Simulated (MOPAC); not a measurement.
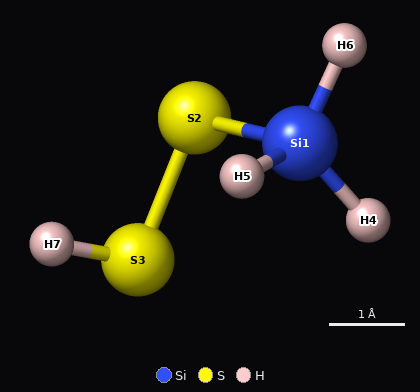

Fig. 1: The structure as given in the input (ball-and-stick view, seen at a tilt; atoms are numbered from 1 in the order of the input). Bond lengths as drawn: H–S 1.34 Å, H–Si 1.45 to 1.46 Å, S–S 2.06 Å and S–Si 2.17 Å.

Geometry relaxation of SiH4S2 (part 1 of 2)

- system: SiH4S2
- method: MNDO, closed shell, COSMO solvent thf (MOPAC 23.2.5)

The geometry comes from this level: GFN2-xTB.

Input file (input.mop):
```
MNDO CYCLES=200 CHARGE=0 LBFGS SINGLET EPS=7.43 THREADS=1 AUX(PRECISION=6)
H4S2Si charge 0

Si    -0.905770     0.580090    -0.243210
S      0.442070    -0.051170     1.332060
S      1.370240    -1.620130     0.373490
H     -1.730860    -0.572760    -0.574210
H     -0.069070     0.985760    -1.365580
H     -1.618970     1.670040     0.396690
H      2.512380    -0.991830     0.080760
```

Launched with:
```bash
mopac input.mop
```

Log:
```
MOPAC v23.2.5
MNDO CALCULATION RESULTS

 *  MNDO       - The MNDO Hamiltonian to be used
 *  SINGLET    - SPIN STATE DEFINED AS A SINGLET
 *
 *
 *
 *                 CHARGE ON SYSTEM = 0
 *
 *
 *
 *  EPS=7.43   - USE COSMO IMPLICIT SOLVATION MODEL
 *  LBFGS      - USE THE LBFGS GEOMETRY OPTIMIZER
 *  THREADS=1  - MULTI-THREADING NOT USED
 *  CYCLES=    - DO A MAXIMUM OF 200 STEPS
 *  AUX        - OUTPUT AUXILIARY INFORMATION
MNDO CYCLES=200 CHARGE=0 LBFGS SINGLET EPS=7.43 THREADS=1 AUX(PRECISION=6)
 H4S2Si charge 0

   ATOM   CHEMICAL          X               Y               Z
  NUMBER   SYMBOL      (ANGSTROMS)     (ANGSTROMS)     (ANGSTROMS)

     1      Si         -0.90577000  *   0.58009000  *  -0.24321000  *
     2       S          0.44207000  *  -0.05117000  *   1.33206000  *
     3       S          1.37024000  *  -1.62013000  *   0.37349000  *
     4       H         -1.73086000  *  -0.57276000  *  -0.57421000  *
     5       H         -0.06907000  *   0.98576000  *  -1.36558000  *
     6       H         -1.61897000  *   1.67004000  *   0.39669000  *
     7       H          2.51238000  *  -0.99183000  *   0.08076000  *

          CARTESIAN COORDINATES

    NO.       ATOM           X           Y           Z

     1        Si         -0.9058      0.5801     -0.2432
     2         S          0.4421     -0.0512      1.3321
     3         S          1.3702     -1.6201      0.3735
     4         H         -1.7309     -0.5728     -0.5742
     5         H         -0.0691      0.9858     -1.3656
     6         H         -1.6190      1.6700      0.3967
     7         H          2.5124     -0.9918      0.0808

           Empirical Formula: H4 Si S2  =     7 atoms

      MOLECULAR POINT GROUP   :   C1

 SINGLET STATE CALCULATION

      RHF CALCULATION, NO. OF DOUBLY OCCUPIED LEVELS = 10

          Geometry optimization using L-BFGS
 CYCLE:     1 TIME:   0.008 TIME LEFT:  2.00D  GRAD.:   132.208 HEAT:  8.672355
 CYCLE:     2 TIME:   0.000 TIME LEFT:  2.00D  GRAD.:   131.361 HEAT:  8.499704
 CYCLE:     3 TIME:   0.004 TIME LEFT:  2.00D  GRAD.:   112.556 HEAT: -1.099586
 CYCLE:     4 TIME:   0.004 TIME LEFT:  2.00D  GRAD.:   131.484 HEAT:  8.496189
 CYCLE:     5 TIME:   0.004 TIME LEFT:  2.00D  GRAD.:   112.966 HEAT: -1.077437
 CYCLE:     6 TIME:   0.004 TIME LEFT:  2.00D  GRAD.:    26.457 HEAT: -4.180880
 CYCLE:     7 TIME:   0.004 TIME LEFT:  2.00D  GRAD.:    10.123 HEAT: -4.495223
 CYCLE:     8 TIME:   0.004 TIME LEFT:  2.00D  GRAD.:     7.722 HEAT: -4.602674
 CYCLE:     9 TIME:   0.004 TIME LEFT:  2.00D  GRAD.:     8.282 HEAT: -4.707581
 CYCLE:    10 TIME:   0.004 TIME LEFT:  2.00D  GRAD.:    10.292 HEAT: -4.963701
 CYCLE:    11 TIME:   0.004 TIME LEFT:  2.00D  GRAD.:    24.400 HEAT: -5.106835
 CYCLE:    12 TIME:   0.004 TIME LEFT:  2.00D  GRAD.:     6.975 HEAT: -5.322794
 CYCLE:    13 TIME:   0.000 TIME LEFT:  2.00D  GRAD.:     3.655 HEAT: -5.369036
 CYCLE:    14 TIME:   0.004 TIME LEFT:  2.00D  GRAD.:     4.033 HEAT: -5.374154
 CYCLE:    15 TIME:   0.004 TIME LEFT:  2.00D  GRAD.:     4.570 HEAT: -5.418704
 CYCLE:    16 TIME:   0.004 TIME LEFT:  2.00D  GRAD.:     7.652 HEAT: -5.479856
 CYCLE:    17 TIME:   0.004 TIME LEFT:  2.00D  GRAD.:     3.812 HEAT: -5.534427
 CYCLE:    18 TIME:   0.004 TIME LEFT:  2.00D  GRAD.:     2.449 HEAT: -5.572004
 CYCLE:    19 TIME:   0.004 TIME LEFT:  2.00D  GRAD.:     2.037 HEAT: -5.582364
 CYCLE:    20 TIME:   0.004 TIME LEFT:  2.00D  GRAD.:     2.856 HEAT: -5.581130
 CYCLE:    21 TIME:   0.004 TIME LEFT:  2.00D  GRAD.:     2.495 HEAT: -5.580968
 CYCLE:    22 TIME:   0.004 TIME LEFT:  2.00D  GRAD.:     2.210 HEAT: -5.592344
 CYCLE:    23 TIME:   0.000 TIME LEFT:  2.00D  GRAD.:     3.350 HEAT: -5.613571
 CYCLE:    24 TIME:   0.004 TIME LEFT:  2.00D  GRAD.:     5.621 HEAT: -5.639724
 CYCLE:    25 TIME:   0.004 TIME LEFT:  2.00D  GRAD.:     4.581 HEAT: -5.658540
 CYCLE:    26 TIME:   0.004 TIME LEFT:  2.00D  GRAD.:     5.843 HEAT: -5.653671
 CYCLE:    27 TIME:   0.004 TIME LEFT:  2.00D  GRAD.:     3.088 HEAT: -5.659624
 CYCLE:    28 TIME:   0.004 TIME LEFT:  2.00D  GRAD.:     1.860 HEAT: -5.668438
 CYCLE:    29 TIME:   0.004 TIME LEFT:  2.00D  GRAD.:     1.488 HEAT: -5.673350
 CYCLE:    30 TIME:   0.004 TIME LEFT:  2.00D  GRAD.:     2.942 HEAT: -5.641624
 CYCLE:    31 TIME:   0.004 TIME LEFT:  2.00D  GRAD.:     8.342 HEAT: -5.666395
 CYCLE:    32 TIME:   0.004 TIME LEFT:  2.00D  GRAD.:     1.079 HEAT: -5.703614
 CYCLE:    33 TIME:   0.004 TIME LEFT:  2.00D  GRAD.:     1.057 HEAT: -5.638644
 CYCLE:    34 TIME:   0.004 TIME LEFT:  2.00D  GRAD.:     0.634 HEAT: -5.696961

          CURRENT BEST VALUE OF HEAT OF FORMATION =     -5.703637

 MNDO CYCLES=200 CHARGE=0 LBFGS SINGLET EPS=7.43 THREADS=1 AUX(PRECISION=6)
 H4S2Si charge 0

 Si    -0.95268860 +1   0.63308571 +1  -0.26232449 +1
  S     0.56037405 +1  -0.04332177 +1   1.01531956 +1
  S     1.42868245 +1  -1.64644394 +1   0.44708556 +1
  H    -1.77524213 +1  -0.42998311 +1  -0.52508262 +1
  H    -0.35006403 +1   1.10305950 +1  -1.39953988 +1
  H    -1.56447366 +1   1.62316088 +1   0.45735309 +1
  H     2.65343192 +1  -1.23955728 +1   0.26718878 +1

 -------------------------------------------------------------------------------
 MNDO CYCLES=200 CHARGE=0 LBFGS SINGLET EPS=7.43 THREADS=1 AUX(PRECISION=6)
 H4S2Si charge 0

     HERBERTS TEST WAS SATISFIED IN BFGS
     SCF FIELD WAS ACHIEVED

                              MNDO CALCULATION

          FINAL HEAT OF FORMATION =         -5.70364 KCAL/MOL =     -23.86402 KJ/MOL
          VAN DER WAALS AREA      =        126.45 SQUARE ANGSTROMS

          DIELECTRIC ENERGY       =         -0.25057 EV
          COSMO AREA              =        126.45 SQUARE ANGSTROMS
          COSMO VOLUME            =        117.54 CUBIC ANGSTROMS

          GRADIENT NORM           =          1.07946          =       0.40800 PER ATOM
          IONIZATION POTENTIAL    =          9.511862 EV
          HOMO LUMO ENERGIES (EV) =         -9.512  0.142
          NO. OF FILLED LEVELS    =         10
          MOLECULAR WEIGHT        =         96.2371         POINT GROUP:  C1

          MOLECULAR DIMENSIONS (Angstroms)

            Atom       Atom       Distance
            H     7    H     6     5.10118
            S     2    H     5     2.50374
            H     6    H     4     1.95434

          SCF CALCULATIONS        =         36

          WALL-CLOCK TIME         =      0.133 SECONDS
          COMPUTATION TIME        =      0.132 SECONDS

   ATOM   CHEMICAL          X               Y               Z
  NUMBER   SYMBOL      (ANGSTROMS)     (ANGSTROMS)     (ANGSTROMS)

     1      Si         -0.95268860  *   0.63308571  *  -0.26232449  *
     2       S          0.56037405  *  -0.04332177  *   1.01531956  *
     3       S          1.42868245  *  -1.64644394  *   0.44708556  *
     4       H         -1.77524213  *  -0.42998311  *  -0.52508262  *
     5       H         -0.35006403  *   1.10305950  *  -1.39953988  *
     6       H         -1.56447366  *   1.62316088  *   0.45735309  *
     7       H          2.65343192  *  -1.23955728  *   0.26718878  *

                             CARTESIAN COORDINATES

   1   Si       -0.952688599     0.633085713    -0.262324490
   2    S        0.560374052    -0.043321771     1.015319560
   3    S        1.428682450    -1.646443937     0.447085563
   4    H       -1.775242133    -0.429983111    -0.525082620
   5    H       -0.350064026     1.103059504    -1.399539878
   6    H       -1.564473660     1.623160885     0.457353086
   7    H        2.653431916    -1.239557283     0.267188778

           Empirical Formula: H4 Si S2  =     7 atoms

      MOLECULAR POINT GROUP   :   C1

                  EIGENVALUES
 -25.07804 -22.10662 -18.24917 -14.83615 -13.18041 -12.74257 -12.66900 -11.87131
 -10.35341  -9.51186   0.14210   1.17390   2.05811   2.18687   2.24333   2.56021

              NET ATOMIC CHARGES AND DIPOLE CONTRIBUTIONS

  ATOM NO.   TYPE          CHARGE      No. of ELECS.   s-Pop       p-Pop
    1         Si           1.600730        2.3993     1.03491     1.36436
    2          S          -0.569312        6.5693     1.83880     4.73051
    3          S           0.048946        5.9511     1.84354     4.10751
    4          H          -0.365754        1.3658     1.36575
    5          H          -0.366522        1.3665     1.36652
    6          H          -0.354323        1.3543     1.35432
    7          H           0.006234        0.9938     0.99377
 DIPOLE           X         Y         Z       TOTAL
 POINT-CHG.    -2.044     0.613    -2.072     2.975
 HYBRID         0.806     0.608    -0.716     1.238
 SUM           -1.238     1.221    -2.788     3.286

          ATOMIC ORBITAL ELECTRON POPULATIONS

     Atom    s        px        py        pz
    1 Si   1.03491   0.43250   0.48090   0.45096
    2  S   1.83880   1.63955   1.38703   1.70392
    3  S   1.84354   1.07223   1.13869   1.89660
    4  H   1.36575
    5  H   1.36652
    6  H   1.35432
    7  H   0.99377

 *                    *
 * JOB ENDED NORMALLY *
 *                    *

 TOTAL JOB TIME:             0.13 SECONDS

 == MOPAC DONE ==
```

Trajectory as extended XYZ (Å, eV, eV/Å), 34 frames, from step=0 to step=33:
```
7
Properties=species:S:1:pos:R:3:forces:R:3 step=0 energy=0.37607
Si   -0.9058    0.5801   -0.2432   -0.1378   0.1969   0.1009
S     0.4421   -0.0512    1.3321    0.7147  -2.3304  -2.5486
S     1.3702   -1.6201    0.3735   -0.3669   3.0801   1.4695
H    -1.7309   -0.5728   -0.5742    0.8629   1.2785   0.3576
H    -0.0691    0.9858   -1.3656   -0.9478  -0.4176   1.2249
H    -1.6190    1.6700    0.3967    0.6802  -1.1325  -0.7869
H     2.5124   -0.9918    0.0808   -0.8054  -0.6750   0.1826
7
Properties=species:S:1:pos:R:3:forces:R:3 step=1 energy=0.36858
Si   -0.9058    0.5801   -0.2432   -0.1368   0.1952   0.1003
S     0.4422   -0.0517    1.3315    0.7074  -2.3128  -2.5353
S     1.3702   -1.6194    0.3738   -0.3681   3.0549   1.4608
H    -1.7307   -0.5725   -0.5741    0.8600   1.2742   0.3563
H    -0.0693    0.9857   -1.3653   -0.9449  -0.4159   1.2208
H    -1.6188    1.6698    0.3965    0.6776  -1.1280  -0.7837
H     2.5122   -0.9920    0.0808   -0.7952  -0.6676   0.1807
7
Properties=species:S:1:pos:R:3:forces:R:3 step=2 energy=-0.04768
Si   -0.9107    0.5857   -0.2387    0.1650  -0.0874   0.1389
S     0.4569   -0.1307    1.2156   -1.7721   2.5397   1.0127
S     1.3376   -1.5245    0.4356    2.2946  -2.3693  -1.3812
H    -1.6832   -0.5026   -0.5548   -0.0658   0.0953   0.0013
H    -0.1225    0.9644   -1.2984   -0.0981   0.0524   0.0487
H    -1.5833    1.6111    0.3562   -0.0421   0.0416   0.0092
H     2.5053   -1.0034    0.0844   -0.4815  -0.2723   0.1704
7
Properties=species:S:1:pos:R:3:forces:R:3 step=3 energy=0.36843
Si   -0.9058    0.5801   -0.2432   -0.1375   0.1963   0.1008
S     0.4422   -0.0517    1.3315    0.7091  -2.3165  -2.5365
S     1.3702   -1.6194    0.3738   -0.3698   3.0590   1.4619
H    -1.7307   -0.5725   -0.5741    0.8603   1.2745   0.3564
H    -0.0693    0.9857   -1.3653   -0.9452  -0.4160   1.2210
H    -1.6188    1.6698    0.3965    0.6778  -1.1284  -0.7839
H     2.5122   -0.9920    0.0808   -0.7948  -0.6689   0.1803
7
Properties=species:S:1:pos:R:3:forces:R:3 step=4 energy=-0.04672
Si   -0.9108    0.5857   -0.2387    0.1660  -0.0886   0.1387
S     0.4569   -0.1308    1.2155   -1.7781   2.5492   1.0177
S     1.3375   -1.5244    0.4356    2.3016  -2.3786  -1.3867
H    -1.6832   -0.5026   -0.5548   -0.0662   0.0949   0.0012
H    -0.1225    0.9644   -1.2983   -0.0977   0.0527   0.0483
H    -1.5833    1.6111    0.3562   -0.0428   0.0428   0.0100
H     2.5054   -1.0034    0.0844   -0.4826  -0.2724   0.1708
7
Properties=species:S:1:pos:R:3:forces:R:3 step=5 energy=-0.18130
Si   -0.9083    0.5846   -0.2372    0.0085  -0.0164   0.0380
S     0.4345   -0.0933    1.2406    0.0931  -0.3318  -0.5125
S     1.3750   -1.5578    0.4117   -0.5027   0.0460   0.4513
H    -1.6901   -0.5101   -0.5572    0.0744   0.2654   0.0506
H    -0.1169    0.9676   -1.3062   -0.2074  -0.0160   0.2043
H    -1.5881    1.6186    0.3610    0.0437  -0.1158  -0.1218
H     2.4940   -1.0095    0.0873    0.4903   0.1686  -0.1099
7
Properties=species:S:1:pos:R:3:forces:R:3 step=6 energy=-0.19493
Si   -0.9082    0.5845   -0.2365    0.0045  -0.0032   0.0394
S     0.4344   -0.0980    1.2304   -0.0515  -0.0312  -0.2434
S     1.3693   -1.5558    0.4183    0.0261  -0.1270   0.1720
H    -1.6870   -0.5037   -0.5557   -0.0096   0.1507   0.0172
H    -0.1219    0.9664   -1.3006   -0.1278   0.0253   0.0917
H    -1.5860    1.6146    0.3578   -0.0108  -0.0266  -0.0589
H     2.4995   -1.0079    0.0862    0.1692   0.0120  -0.0180
7
Properties=species:S:1:pos:R:3:forces:R:3 step=7 energy=-0.19959
Si   -0.9082    0.5846   -0.2352   -0.0196   0.0182   0.0158
S     0.4321   -0.0997    1.2206   -0.0328   0.0365  -0.0803
S     1.3709   -1.5576    0.4239    0.1859  -0.1817   0.0794
H    -1.6856   -0.4970   -0.5545   -0.0873   0.0498  -0.0140
H    -0.1273    0.9664   -1.2956   -0.0575   0.0607  -0.0095
H    -1.5850    1.6117    0.3547   -0.0549   0.0494  -0.0045
H     2.5031   -1.0084    0.0861    0.0661  -0.0330   0.0131
7
Properties=species:S:1:pos:R:3:forces:R:3 step=8 energy=-0.20414
Si   -0.9093    0.5856   -0.2340   -0.0652   0.0379  -0.0263
S     0.4310   -0.1012    1.2106    0.0431  -0.0133  -0.0031
S     1.3777   -1.5648    0.4320    0.2555  -0.0932   0.0520
H    -1.6887   -0.4912   -0.5545   -0.1151   0.0042  -0.0263
H    -0.1329    0.9690   -1.2934   -0.0211   0.0766  -0.0622
H    -1.5868    1.6122    0.3528   -0.0632   0.0719   0.0236
H     2.5089   -1.0096    0.0863   -0.0341  -0.0840   0.0424
7
Properties=species:S:1:pos:R:3:forces:R:3 step=9 energy=-0.21525
Si   -0.9175    0.5908   -0.2337   -0.0650   0.0457  -0.0804
S     0.4337   -0.1106    1.1824    0.1196  -0.0438   0.1396
S     1.4067   -1.5855    0.4591    0.1800  -0.0267   0.0255
H    -1.7027   -0.4741   -0.5556   -0.1744  -0.0988  -0.0520
H    -0.1496    0.9803   -1.2902    0.0371   0.1013  -0.1640
H    -1.5944    1.6167    0.3487   -0.0694   0.1098   0.0938
H     2.5238   -1.0175    0.0892   -0.0279  -0.0875   0.0374
7
Properties=species:S:1:pos:R:3:forces:R:3 step=10 energy=-0.22145
Si   -0.9279    0.5990   -0.2402   -0.1733  -0.0028  -0.0118
S     0.4445   -0.1254    1.1554    0.0812  -0.0754   0.0720
S     1.4430   -1.6199    0.5026    0.5630   0.4330  -0.1801
H    -1.7380   -0.4599   -0.5618   -0.0197   0.0442  -0.0151
H    -0.1710    1.0047   -1.3009    0.0111   0.0608  -0.1252
H    -1.6094    1.6312    0.3535    0.0855  -0.0772   0.0314
H     2.5588   -1.0297    0.0913   -0.5477  -0.3826   0.2288
7
Properties=species:S:1:pos:R:3:forces:R:3 step=11 energy=-0.23082
Si   -0.9316    0.5990   -0.2402   -0.0358   0.0015  -0.0531
S     0.4460   -0.1280    1.1523    0.0262   0.0210   0.0882
S     1.4527   -1.6149    0.5035    0.1387   0.0852  -0.0433
H    -1.7394   -0.4561   -0.5620   -0.0710  -0.0202  -0.0296
H    -0.1736    1.0070   -1.3022   -0.0083   0.0479  -0.0927
H    -1.6079    1.6292    0.3534    0.0431  -0.0195   0.0697
H     2.5538   -1.0363    0.0952   -0.0929  -0.1158   0.0608
7
Properties=species:S:1:pos:R:3:forces:R:3 step=12 energy=-0.23282
Si   -0.9344    0.5999   -0.2426    0.0086  -0.0103  -0.0392
S     0.4486   -0.1302    1.1507   -0.0143   0.0491   0.0376
S     1.4612   -1.6160    0.5087   -0.0293  -0.0013   0.0033
H    -1.7465   -0.4542   -0.5637   -0.0381   0.0060  -0.0241
H    -0.1772    1.0122   -1.3070   -0.0409   0.0206  -0.0460
H    -1.6083    1.6302    0.3563    0.0576  -0.0397   0.0588
H     2.5566   -1.0419    0.0976    0.0564  -0.0245   0.0096
7
Properties=species:S:1:pos:R:3:forces:R:3 step=13 energy=-0.23305
Si   -0.9356    0.6000   -0.2451    0.0217  -0.0212  -0.0152
S     0.4499   -0.1302    1.1511   -0.0296   0.0525  -0.0169
S     1.4648   -1.6164    0.5119   -0.0729  -0.0118   0.0200
H    -1.7519   -0.4532   -0.5654   -0.0098   0.0297  -0.0174
H    -0.1803    1.0159   -1.3113   -0.0513   0.0061  -0.0181
H    -1.6070    1.6298    0.3598    0.0649  -0.0562   0.0458
H     2.5602   -1.0458    0.0991    0.0769   0.0009   0.0019
```
